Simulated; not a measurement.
**C$_{2}$H$_{4}$···OH (doublet): density, localisation and related maps**

```xyz
8

H    -0.2818   -1.2957    0.2861
O     0.8783   -0.9070   -2.1072
C    -0.2364   -0.3657    0.8636
C    -0.4410    0.8167    0.2763
H     1.1752   -0.4347   -1.2973
H    -0.0274   -0.4503    1.9348
H    -0.4083    1.7549    0.8394
H    -0.6585    0.8818   -0.7956
```

Level of theory: UKS r2SCAN-D4/cc-pVDZ.

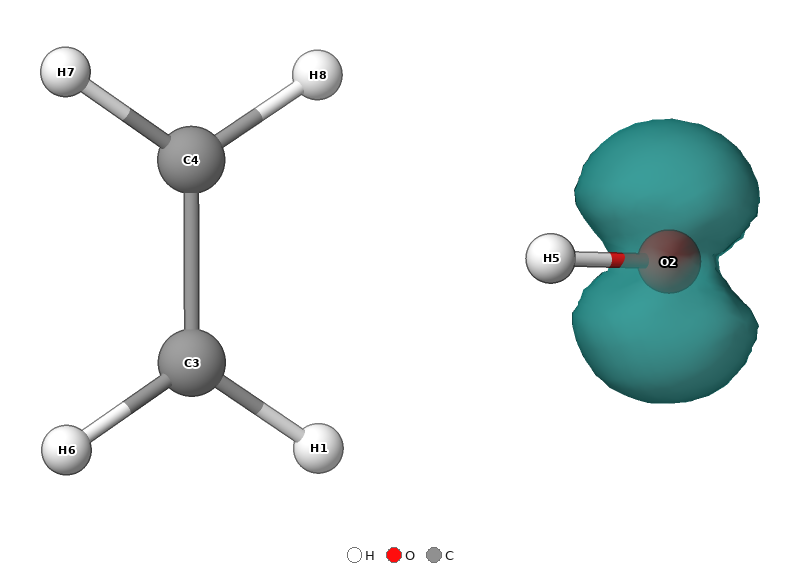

Figure 1. Isosurfaces of the spin density (α minus β) at +0.15 (teal) and −0.15 e/Å³ (pink), seen across its widest extent.

**Describe the spin distribution.**

The unpaired spin (1 electron) lies mostly on O2 (about 1.0), in electrons by Hirshfeld's partition. Only one sign reaches the isovalue.

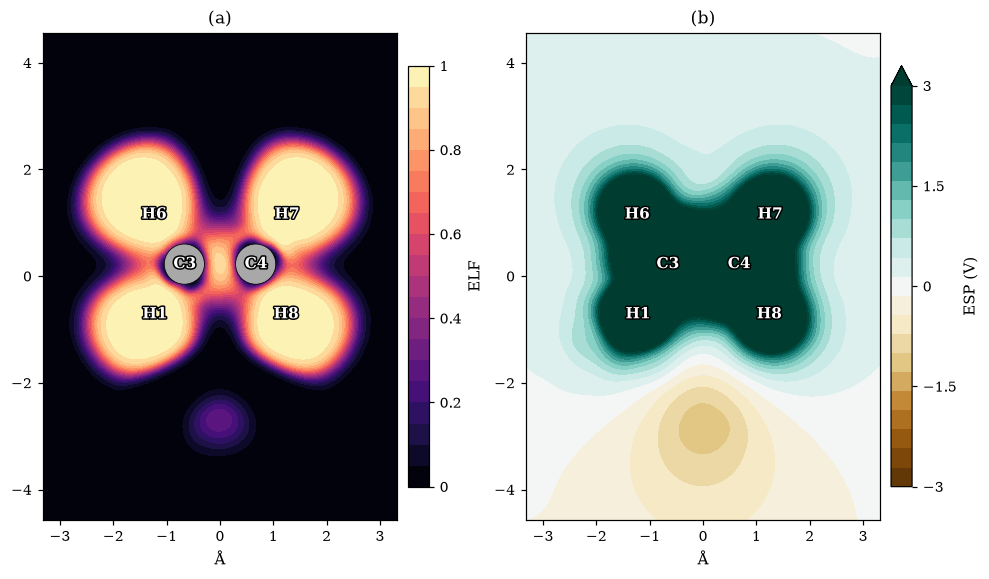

Figure 2. (a) electron localisation function; (b) electrostatic potential on the plane of atoms C4, C3 and H6. Grey discs cover the atomic cores in the ELF map.

**What do the fields say about this system?**

The plane passes through H and C nuclei.
C–C (1.34 Å): the ELF peaks at about 0.95 between the atoms; a short, multiple covalent bond.
C–H (1.09 Å): the ELF climbs to about 1 towards the hydrogen, as it does in any bond to H (an ordinary covalent bond to hydrogen).
Outside the dense part of the complex the potential is most negative (−1.2 V) near O2, which lies off the plane.

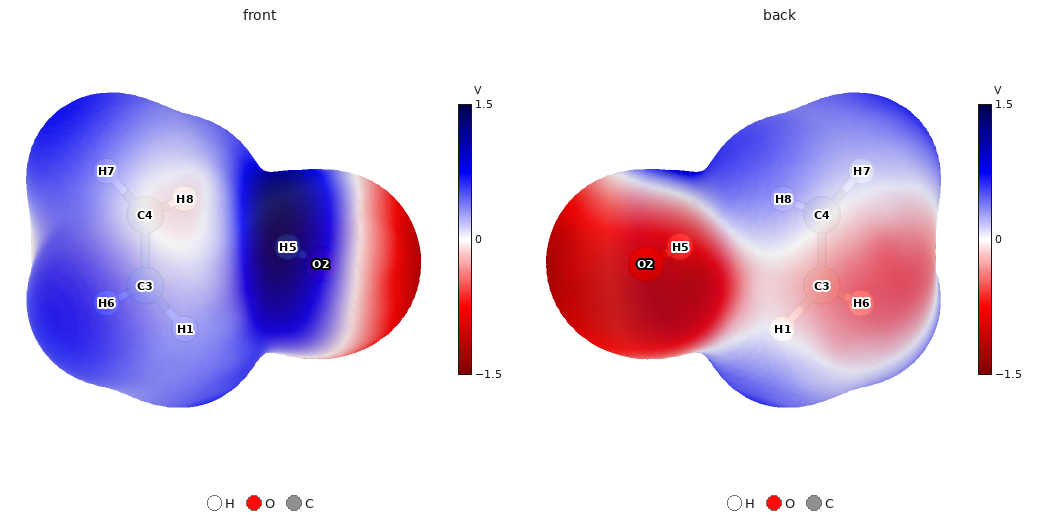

Figure 3. The molecular electrostatic potential painted on the density surface at 0.001 e/bohr³, seen from the front and from behind; red is negative and blue positive.

**Where is the surface potential most negative and most positive?**

The most negative region (about −1.2 V, or −28 kcal/mol for a unit charge) lies over O2, the most positive (about +1.4 V, or +32 kcal/mol for a unit charge) over H5. O2 is a likely acceptor of a hydrogen bond.

The r2SCAN-D4/cc-pVDZ relaxation behind this (8 atoms in its input) needed 3.4 min of wall time on 2 threads of Arm Neoverse V1, with a peak memory of 0.18 GiB. Command: `dft run input.yaml --threads 2 --pin off --max-ram 3072MiB --backend cpu --events-out ev --progress --plain --runs-dir out`. The host was shared, and the program was a development build.
